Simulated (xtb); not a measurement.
# doublet C3H9B2N+: levels of theory compared

We compute a comparison of 3 runs (GFN2-xTB, GFN0-xTB, GFN1-xTB) of doublet C3H9B2N+. 

The results are computed with xtb 6.7.1.

### 1 Starting point

The species is C3H9B2N+ (15 atoms), meant as a doublet with charge +1. SMILES of the parent species: `BN(B)CC=C`. The shape is that of a PBE0-D4/def2-TZVP optimisation. This is one conformer, not always the lowest. That shape belongs to the parent species and isn't relaxed for this state.

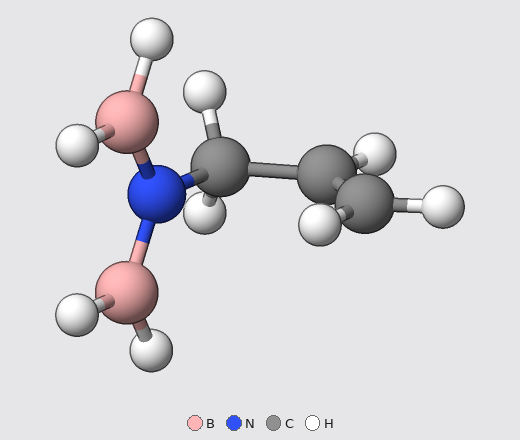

Viewed from a chosen angle; boron pink, nitrogen blue, carbon grey, hydrogen white.

### 2 Energy and forces at GFN2-xTB (run 1)

input.inp reads:

```
$chrg 1
$spin 1
$end
```

in.coord reads:

```
$coord angs
    -0.6639000     1.1161000     1.3853000  B
    -0.3529000    -0.1448000     0.8122000  N
     0.4639000    -1.0849000     1.4932000  B
    -0.8691000    -0.4738000    -0.5116000  C
     0.0305000    -0.0642000    -1.6326000  C
     1.2032000     0.5405000    -1.5170000  C
    -1.3885000     1.8626000     0.7925000  H
    -0.2035000     1.3957000     2.4496000  H
     0.9172000    -0.7919000     2.5568000  H
     0.6685000    -2.1518000     0.9893000  H
    -1.0413000    -1.5536000    -0.5730000  H
    -1.8446000     0.0052000    -0.6474000  H
    -0.3507000    -0.3041000    -2.6228000  H
     1.6242000     0.7990000    -0.5521000  H
     1.7853000     0.7989000    -2.3930000  H
$end
```

The run is started by

```console
xtb in.coord --grad --gfn 2 -I input.inp --parallel 1 | tee run.log
```

What it wrote:

```text
* xtb version 6.7.1
[...]
          :  # basis functions                  33          :
[...]
          :  # electrons                        31          :
[...]
          :  Hamiltonian                  GFN2-xTB          :
[...]
          :  net charge                          1          :
          :  unpaired electrons                  1          :
[...]
   *** convergence criteria satisfied after 21 iterations ***
[...]
         ::                     SUMMARY                     ::
         :::::::::::::::::::::::::::::::::::::::::::::::::::::
         :: total energy             -15.918044792378 Eh    ::
         :: gradient norm              0.045243598318 Eh/a0 ::
         :: HOMO-LUMO gap              3.956334645829 eV    ::
         ::.................................................::
         :: SCC energy               -16.154718962065 Eh    ::
         :: -> isotropic ES            0.113528527861 Eh    ::
         :: -> anisotropic ES         -0.008666911764 Eh    ::
         :: -> anisotropic XC          0.013976429445 Eh    ::
         :: -> dispersion             -0.007504069391 Eh    ::
         :: repulsion energy           0.236674169687 Eh    ::
         :: add. restraining           0.000000000000 Eh    ::
         :: total charge               1.000000000006 e     ::
         :::::::::::::::::::::::::::::::::::::::::::::::::::::
[...]
        16        1.1290           -0.5977925             -16.2668 (HOMO)
        17                         -0.4523999             -12.3104 (LUMO)
[...]
     #   Z          covCN         q      C6AA      α(0)
     1   5 B        2.720     0.240    17.819     7.075
     2   7 N        2.588    -0.130    23.829     7.250
     3   5 B        2.720     0.240    17.820     7.075
     4   6 C        3.750    -0.021    21.019     6.538
     5   6 C        2.885     0.002    27.974     8.671
     6   6 C        2.834    -0.045    29.106     8.841
     7   1 H        0.928     0.029     2.607     2.525
     8   1 H        0.930     0.038     2.470     2.458
     9   1 H        0.930     0.038     2.470     2.457
    10   1 H        0.928     0.029     2.606     2.524
    11   1 H        0.924     0.132     1.517     1.926
    12   1 H        0.924     0.132     1.518     1.927
    13   1 H        0.925     0.108     1.709     2.045
    14   1 H        0.925     0.088     1.900     2.156
[...]
          | TOTAL ENERGY              -15.918044792378 Eh   |
          | GRADIENT NORM               0.045243598318 Eh/α |
          | HOMO-LUMO GAP               3.956334645829 eV   |
           -------------------------------------------------
[...]
```

Standard error:

```text
normal termination of xtb
```

It took 0.043 s on 1 thread of Intel Xeon Platinum 8488C (Sapphire Rapids), shared host.

### 3 Energy and forces at GFN0-xTB (run 2)

xtb.inp reads:

```
$chrg 1
$spin 1
$end
```

geom.xyz reads:

```xyz
15

B     -0.66390     1.11610     1.38530
N     -0.35290    -0.14480     0.81220
B      0.46390    -1.08490     1.49320
C     -0.86910    -0.47380    -0.51160
C      0.03050    -0.06420    -1.63260
C      1.20320     0.54050    -1.51700
H     -1.38850     1.86260     0.79250
H     -0.20350     1.39570     2.44960
H      0.91720    -0.79190     2.55680
H      0.66850    -2.15180     0.98930
H     -1.04130    -1.55360    -0.57300
H     -1.84460     0.00520    -0.64740
H     -0.35070    -0.30410    -2.62280
H      1.62420     0.79900    -0.55210
H      1.78530     0.79890    -2.39300
```

The run is started by

```console
xtb geom.xyz --grad --gfn 0 --input xtb.inp | tee xtb.out
```

What it wrote:

```text
* xtb version 6.7.1
[...]
          :  # basis functions                  42          :
[...]
          :  # electrons                        31          :
[...]
 Zeroth order Hamiltonian       ...        0 min,  0.000 sec ( 10.968%)
[...]
         ::                     SUMMARY                     ::
         :::::::::::::::::::::::::::::::::::::::::::::::::::::
         :: total energy             -15.248462650045 Eh    ::
         :: gradient norm              0.079137237023 Eh/a0 ::
         :: HOMO-LUMO gap              5.017174103927 eV    ::
         ::.................................................::
         :: H0 energy                -16.780919593066 Eh    ::
         :: repulsion energy           0.259795521829 Eh    ::
         :: electrostat energy         1.308625633842 Eh    ::
         :: -> Gsolv                   0.000000000000 Eh    ::
         ::    -> Gsasa                0.000000000000 Eh    ::
         ::    -> Gshift               0.000000000000 Eh    ::
         :: dispersion energy         -0.003839673521 Eh    ::
         :: short-range corr.         -0.032124539130 Eh    ::
         :: add. restraining           0.000000000000 Eh    ::
         :: total charge               1.000000000000 e     ::
         :::::::::::::::::::::::::::::::::::::::::::::::::::::
[...]
        16        1.0544           -0.4393451             -11.9552 (HOMO)
        17                         -0.2549673              -6.9380 (LUMO)
[...]
     #   Z          covCN         q      C6AA      α(0)
     1   5 B        2.720     0.008    36.446     9.860
     2   7 N        2.588    -0.474    30.471     8.264
     3   5 B        2.720     0.008    36.447     9.860
     4   6 C        3.750     0.169    20.094     6.469
     5   6 C        2.885    -0.093    31.968     9.240
     6   6 C        2.834    -0.241    36.358     9.850
     7   1 H        0.928     0.178     1.214     1.723
     8   1 H        0.930     0.185     1.176     1.696
     9   1 H        0.930     0.185     1.176     1.696
    10   1 H        0.928     0.178     1.215     1.723
    11   1 H        0.924     0.119     1.620     1.990
    12   1 H        0.924     0.119     1.620     1.990
    13   1 H        0.925     0.186     1.171     1.693
    14   1 H        0.925     0.234     0.942     1.518
[...]
          | TOTAL ENERGY              -15.248462650045 Eh   |
          | GRADIENT NORM               0.079137237023 Eh/α |
          | HOMO-LUMO GAP               5.017174103927 eV   |
           -------------------------------------------------
[...]
```

Standard error:

```text
normal termination of xtb
```

Run time: 0.039 s. Hardware: 1 thread of Intel Xeon Platinum 8488C (Sapphire Rapids), shared host.

### 4 Energy and forces at GFN1-xTB (run 3)

xtb.inp is that of step 3.

mol.xyz reads:

```xyz
15
C3H9B2N
B     -0.66390000     1.11610000     1.38530000
N     -0.35290000    -0.14480000     0.81220000
B      0.46390000    -1.08490000     1.49320000
C     -0.86910000    -0.47380000    -0.51160000
C      0.03050000    -0.06420000    -1.63260000
C      1.20320000     0.54050000    -1.51700000
H     -1.38850000     1.86260000     0.79250000
H     -0.20350000     1.39570000     2.44960000
H      0.91720000    -0.79190000     2.55680000
H      0.66850000    -2.15180000     0.98930000
H     -1.04130000    -1.55360000    -0.57300000
H     -1.84460000     0.00520000    -0.64740000
H     -0.35070000    -0.30410000    -2.62280000
H      1.62420000     0.79900000    -0.55210000
H      1.78530000     0.79890000    -2.39300000
```

The run is started by

```console
xtb mol.xyz --gfn 1 -I xtb.inp --grad > run.log 2> xtb.err
```

What it wrote:

```text
* xtb version 6.7.1
[...]
          :  # basis functions                  42          :
[...]
          :  # electrons                        31          :
[...]
          :  Hamiltonian                  GFN1-xTB          :
[...]
          :  net charge                          1          :
          :  unpaired electrons                  1          :
[...]
   *** convergence criteria satisfied after 22 iterations ***
[...]
         ::                     SUMMARY                     ::
         :::::::::::::::::::::::::::::::::::::::::::::::::::::
         :: total energy             -16.600106708023 Eh    ::
         :: gradient norm              0.040297625940 Eh/a0 ::
         :: HOMO-LUMO gap              4.520438941654 eV    ::
         ::.................................................::
         :: SCC energy               -16.841315507085 Eh    ::
         :: -> electrostatic           0.108084917322 Eh    ::
         :: repulsion energy           0.246827883109 Eh    ::
         :: dispersion energy         -0.005619084046 Eh    ::
         :: halogen bond corr.         0.000000000000 Eh    ::
         :: add. restraining           0.000000000000 Eh    ::
         :: total charge               1.000000000000 e     ::
         :::::::::::::::::::::::::::::::::::::::::::::::::::::
[...]
        16        1.2381           -0.6349303             -17.2773 (HOMO)
        17                         -0.4688072             -12.7569 (LUMO)
[...]
     #   Z sym  total        # sym  WBO       # sym  WBO       # sym  WBO
 ---------------------------------------------------------------------------
     1   5 B    3.153 --     2 N    1.233     8 H    0.867     7 H    0.842
                             3 B    0.110
     2   7 N    3.446 --     3 B    1.233     1 B    1.233     4 C    0.953
     3   5 B    3.154 --     2 N    1.233     9 H    0.867    10 H    0.841
                             1 B    0.110
     4   6 C    3.938 --     5 C    1.058     2 N    0.953    12 H    0.918
                            11 H    0.917
     5   6 C    3.838 --     6 C    1.718     4 C    1.058    13 H    0.962
     6   6 C    3.761 --     5 C    1.718    14 H    0.974    15 H    0.969
     7   1 H    0.926 --     1 B    0.842
     8   1 H    0.959 --     1 B    0.867
     9   1 H    0.959 --     3 B    0.867
    10   1 H    0.926 --     3 B    0.841
[...]
          | TOTAL ENERGY              -16.600106708023 Eh   |
          | GRADIENT NORM               0.040297625940 Eh/α |
          | HOMO-LUMO GAP               4.520438941654 eV   |
           -------------------------------------------------
[...]
```

Standard error:

```text
normal termination of xtb
```

Wall time 0.051 s (1 thread of Intel Xeon Platinum 8488C (Sapphire Rapids), shared host).

### 5 Overview of the runs

```
run     level  energy (Eh)  HOMO energy (eV)  LUMO energy (eV)  dispersion energy (kJ/mol)  wall time
  1  GFN2-xTB   -15.918045            -16.27            -12.31                      -19.70    0.043 s
  2  GFN0-xTB   -15.248463            -11.96             -6.94                      -10.08    0.039 s
  3  GFN1-xTB   -16.600107            -17.28            -12.76                      -14.75    0.051 s
```

### 6 Results

| quantity | value |
| --- | --- |
| run 3: total energy | -16.60011 Eh |
| run 3: HOMO energy (partly filled) | -17.28 eV |
| run 3: LUMO energy | -12.76 eV |
| run 3: dispersion energy | -14.75 kJ/mol |
| run 3: largest force on an atom | 1.435 eV/Å |

**Reading.** Force-field and semi-empirical energies have zeros of their own, so their totals don't compare. All runs together took 0.13 s, the longest 0.051 s.
